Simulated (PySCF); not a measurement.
C2H7AlO (AlH2(OEt))

```xyz
11

Al    0.9304    1.7093   -1.1200
H     2.2524    1.8691   -1.9700
H    -0.3023    2.7109   -1.1604
O     0.8683    0.3591   -0.0876
C    -0.0317   -0.1861    0.8292
C    -0.7057   -1.4244    0.2742
H     0.5194   -0.4496    1.7508
H    -0.8019    0.5544    1.1257
H    -1.3582   -1.8890    1.0296
H    -1.3214   -1.1762   -0.6049
H     0.0489   -2.1630   -0.0357
```

Geometry: PBE0-D3(BJ)/def2-SVP.

These are results of CAM-B3LYP/def2-SVPD, SCF density, gas phase (PySCF 2.14.0), not measurements.

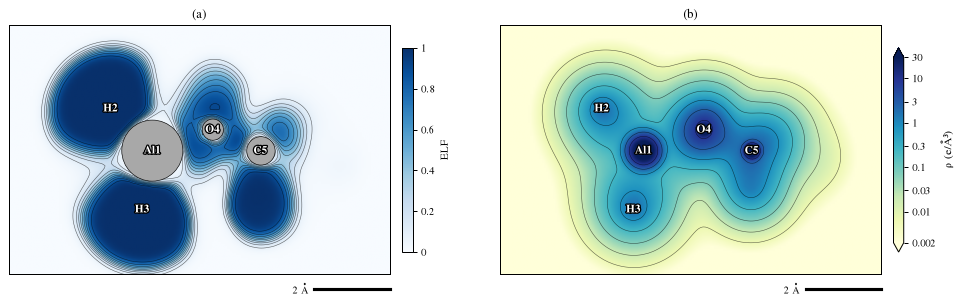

Figure 1. (a) electron localisation function; (b) total electron density on the plane of atoms Al1, O4 and C5. Grey discs cover the atomic cores in the ELF map.

### Read the bonding off the picture.

The section cuts through Al, H, O and C sites. C–O (1.40 Å): the density is about 2.1 e/Å³ at the midpoint, with its minimum of 1.7 e/Å³ about 0.5 Å from C; the ELF peaks at about 0.90 between the atoms (a polar covalent bond). Al–O (1.70 Å): ρ at the midpoint is about 0.83 e/Å³; the ELF peaks at about 0.85 in the valence shell of O, 0.6 Å from its nucleus, and is about 0.40 at the midpoint. Al–H (1.58 Å): ρ is about 0.55 e/Å³ halfway; the ELF climbs to about 1 towards the hydrogen. The ELF also peaks beside O4, away from the bonds: lone-pair regions.

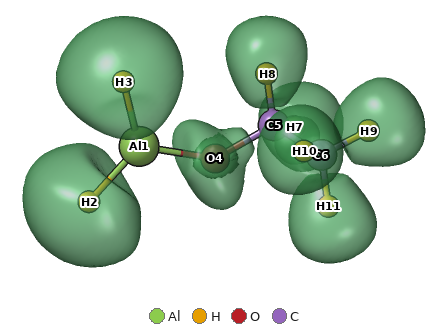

Figure 2. Isosurface of the ELF at 0.75 (green), seen across its widest extent. Only the valence region is drawn (cores and ρ < 0.01 e/Å³ removed).

### What do the ELF domains correspond to?

The ELF exceeds this value in one region between bonded C–C atoms (shared pairs), seven regions around hydrogen nuclei and one region on O in which the atom's valence shell and bonds are merged. Profiles from the grid: C–C (1.52 Å): the ELF peaks at about 0.95 between the atoms: localised, covalent bonding.

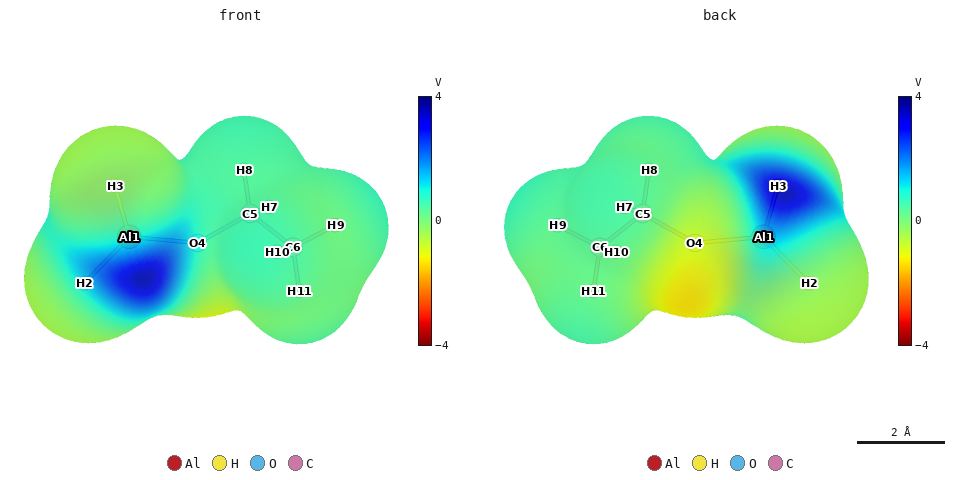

Figure 3. The molecular electrostatic potential painted on the density surface at 0.002 e/bohr³, seen from the front and from behind; red is negative and blue positive.

### Where is the surface potential most negative and most positive?

The most negative region (about −1.3 V) lies over O4, the most positive (about +3.4 V) over Al1. O4 is a likely acceptor of a hydrogen bond.

### How polar is the molecule by this calculation?

Its dipole moment is 0.93 D.

Cost: the TDDFT CAM-B3LYP/def2-SVPD run behind this (11 atoms in its input) needed 14 s (wall time) on one thread of Arm Neoverse V2, with a peak memory of 0.65 GiB. The host was shared, so the time is rough.
